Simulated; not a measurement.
# Charge states of Ag_Ca in CaO

Ag on a Ca site (Ag_Ca) in CaO (Fm3̄m), in a supercell of 64 atoms. The total energies were computed with LDA. Formation energies are given with chemical potentials of the pure elements. For Ca that is the Ca-rich limit. Other conditions shift all charge states alike, by an amount that depends on the compounds of Ag too. Each straight piece belongs to one charge state, whose charge is the slope; dots mark the transition levels.

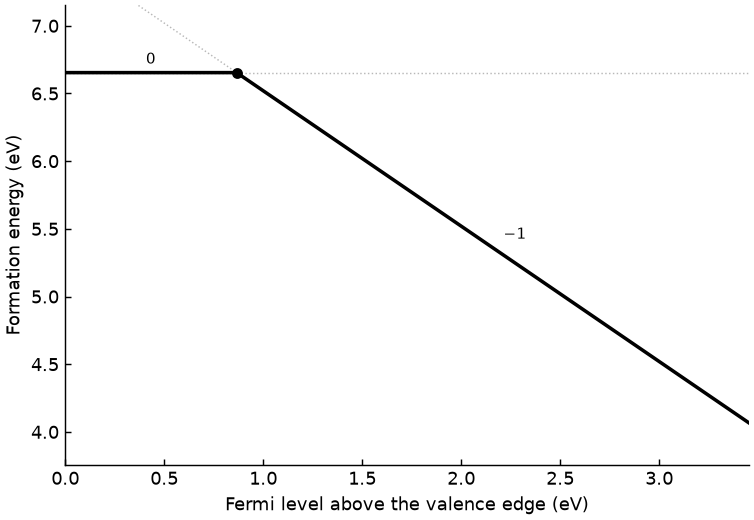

## Exercises

1. Which charge state is the lowest with the Fermi level 2.1 eV above the valence edge, and what does the defect cost there?
2. Where is the level ε(0/−1)?
3. Does it act as a donor or an acceptor when the Fermi level is in the middle of the gap?

## Answers

1. −1, at 5.42 eV.
2. 0.87 eV above the valence edge, which is 2.59 eV below the conduction edge.
3. As an acceptor: it is negatively charged.

Charge states from 0 to −1 were run. LDA gives a gap of 3.45 eV, probably less than the measured one, and it can misplace deep levels by an eV or more. The chemical potential of Ag is that of the pure element; where a compound with the host's elements holds it more firmly, the true limit is lower, which raises all these energies alike and leaves the levels alone.

Measured cost of this study's runs, whether or not they are used above, all on 8 threads of Arm Neoverse N1, shared host:

| run | level | formula | atoms | charge | k-mesh | cutoff | wall time |
| --- | --- | --- | --- | --- | --- | --- | --- |
| relaxation of atoms | LDA | Ca31AgO32 | 64 | -1 | 1×1×1 | 420 eV | 26 s |
| relaxation of atoms | LDA, spin-polarised | Ca31AgO32 | 64 | 0 | 1×1×1 | 420 eV | 3.9 min |
| SCF and bands | LDA | CaO | 8 | 0 | 2×2×2 | 420 eV | 2.8 s |
| SCF | LDA | Ca31AgO32 | 64 | -1 | 2×2×2 | 420 eV | 82 s |
| SCF | LDA, spin-polarised | Ca31AgO32 | 64 | 0 | 2×2×2 | 420 eV | 3.8 min |
| SCF and fields at the nuclei | LDA, spin-polarised | Ca31AgO32 | 64 | 0 | 2×2×2 | 420 eV | 35 s |
| SCF and bands | LDA | CaO | 8 | 0 | 4×4×4 | 420 eV | 2.9 s |
| place-levels (post-processing) | LDA | Ca31AgO32 | 64 | 0 | – | – | 0.38 s |

Each time is that of one step. Some steps read the files of earlier runs, which need not all be listed here.
